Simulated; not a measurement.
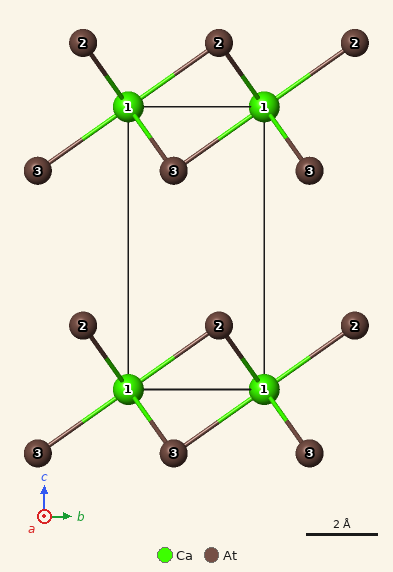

A crystal of CaAt$_{2}$ (built on the CaI2-type type), before the relaxation. Style: ball-and-stick. Shown: the cell of the calculation, along the a axis.

Case: volume 46.544 Å^3/atom.

Computed with an electronic-structure code, DFT PBEsol, scalar-relativistic, plane waves, PAW.

Input file:
```yaml
crystal:
  lattice:
    - [4.4730046398, 0.0, 0.0]
    - [-2.2365023199, 3.8737356493, 0.0]
    - [0.0, 0.0, 8.0584603106]
  atoms:
    - { symbol: Ca, position: [0.0, 0.0, 0.0] }
    - { symbol: At, position: [0.3333333333, 0.6666666667, 0.2260937117] }
    - { symbol: At, position: [0.6666666667, 0.3333333333, 0.7739062883] }
basis:
  ecutwfc: 600
  ecutrho_ratio: 5
kpoints:
  mp_grid: { grid: [6, 6, 4] }
hamiltonian:
  xc: pbesol
scf:
  occupations: { method: gaussian, width: 0.05 }
output:
  forces: true
  stress: true
  eigenvalues: true
relax:
  f_tol: 0.04
  max_steps: 40
  cell: { stress_tol: 0.4, fix: [volume] }
```

> Where does the relaxation end?

After 1 accepted move (2 points after the start) the energy has fallen by 5.9 meV per atom. The largest force component goes from 0.24 to 0.029 eV/Å. Pressure: 0.75 GPa at the start and −0.14 GPa at the end. The SCF was repeated once at an unchanged geometry on a basis and grid sized afresh for the cell, which shifted the energy by less than 0.05 meV per atom at most. The largest moves relative to the cell, 0.081 Å, are those of At2 and At3. At3 goes along −c. Ca stays in place. The drawn cell changes at constant volume: a = b 4.473 → 4.484 Å (+0.2 %), c 8.058 → 8.020 Å (−0.5 %). Among the contacts that change: Ca1–At2 3.161 → 3.208 Å. The space group stays P-3m1 (No. 164).

The structure at the end:

```
CELL_PARAMETERS angstrom
4.48382 0.00000 0.00000
-2.24191 3.88311 0.00000
0.00000 0.00000 8.01962
ATOMIC_POSITIONS crystal
Ca 0.00000 0.00000 0.00000
At 0.33333 0.66667 0.23624
At 0.66667 0.33333 0.76376
```

The end point in the same view:

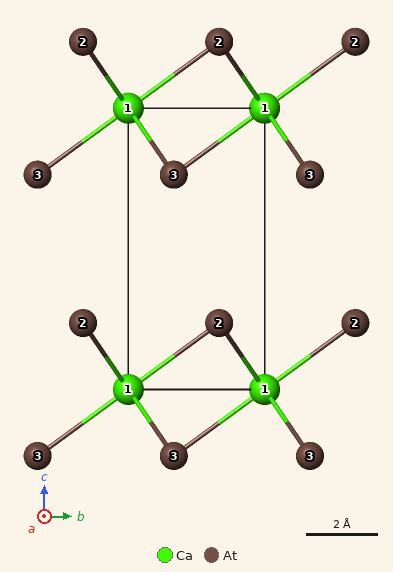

Limits of the set-up: the cutoff lies below the recommended one.

Cost: a run of the PBEsol fixed-volume relaxation behind this (3 atoms in its input) took 12 s (wall time) on 4 threads of Arm Neoverse V1, with a peak memory of 0.75 GiB. Command: `dft run input.yaml --threads 4 --pin off --max-ram 4096MiB --backend cpu --events-out ev --progress --plain --runs-dir out`. The host was shared, so the time is rough. The program was a development build.
